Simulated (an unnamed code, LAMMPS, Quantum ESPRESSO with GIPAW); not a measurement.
# What 39K NMR sees in a model germanate glass

The model is a germanate glass of 30 atoms, Ge5K10O15, relaxed by DFT.

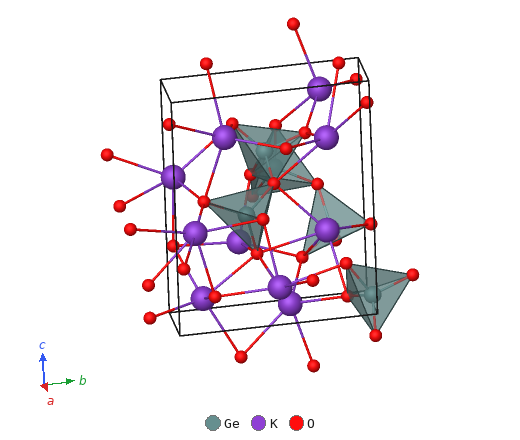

The relaxed model (germanium teal, potassium purple, oxygen red). Some periodic images of atoms are drawn too.

```tsv
atom	surroundings	mean bond (Å)
K6	K[5]	2.779
K7	K[5]	2.754
K8	K[5]	2.874
K9	K[6]	2.930
K10	K[6]	2.987
K11	K[4]	2.658
K12	K[4]	2.671
K13	K[5]	2.793
K14	K[5]	2.691
K15	K[6]	2.883
```

**Question.** What NMR parameters does DFT with PBE give for these sites (GIPAW shieldings, PAW field gradients)?

σ_iso holds no macroscopic shape term. C_Q is for 39K.

```tsv
atom	σ_iso (ppm)	span (ppm)	C_Q (MHz)	η_Q
K6	1157.2	67.0	-1.22	0.75
K7	1164.8	58.5	-5.67	0.73
K8	1191.8	37.4	-3.24	0.92
K9	1141.3	74.3	3.10	0.84
K10	1177.7	69.9	3.02	0.97
K11	1143.3	104.9	-5.69	0.95
K12	1161.2	67.6	-5.68	0.19
K13	1154.4	68.4	7.43	0.63
K14	1136.5	39.5	4.26	0.67
K15	1158.4	87.6	-4.99	0.63
```

The 39K classes overlap, and bond length explains only part of their spread (correlation with the shift (read from the shieldings) -0.45 over 10 atoms). Over the 5 sites of class K[5], σ_iso rises with the mean bond length, by 2.8 ppm for each 0.01 Å (correlation +0.92; few points, so a rough guide). The shares of structural units belong to this one small cell, cooled at 10 K/ps, and are not those of a real glass; strain and the lack of motion tend to raise C_Q of tetrahedral and modifier sites. The response used a single k-point, (¼, ¼, ¼). In tests on three oxide cells of about 25 atoms that left errors of 1 to 3.5 ppm on Si and Al, under 1 ppm on B, Li and H and 5 to 12 ppm on O (r.m.s., against a shifted 2×2×2 mesh); other nuclei were not tested. Spans missed by up to 10 ppm on Si and Al and by tens of ppm on O, so none are given for anions.

The picture comes from a calculation with the unnamed code and Quantum ESPRESSO with GIPAW.

Wall times in the study that this comes from, which may hold more runs than are used here (PBE, K2GeO3, 30 atoms), on shared hosts:

| program | run | k-mesh | cutoff | hardware | wall time |
| --- | --- | --- | --- | --- | --- |
| unnamed code | SCF and fields at the nuclei | 2×2×2 | 420 eV | 4 threads of Arm Neoverse V1 | 26 s |

Each time is that of one step. Some steps read the files of earlier runs, which need not all be listed here.

[Logs are printed without paths, hosts, clocks, repeated set-up lines and the standing remarks that a program may print on its own settings, such as how far it seeks lower states.]

[Hosts, paths, dates, database ids (printed as entryN), source tags and the programs' standing remarks are cut or masked in the printed files.]

[Where a shifted k mesh is named, it is that of the shielding runs; field gradients and relaxations by the unnamed code can have run on the unshifted mesh.]

[This study's Quantum ESPRESSO runs used a patched development version (8.0dev).]
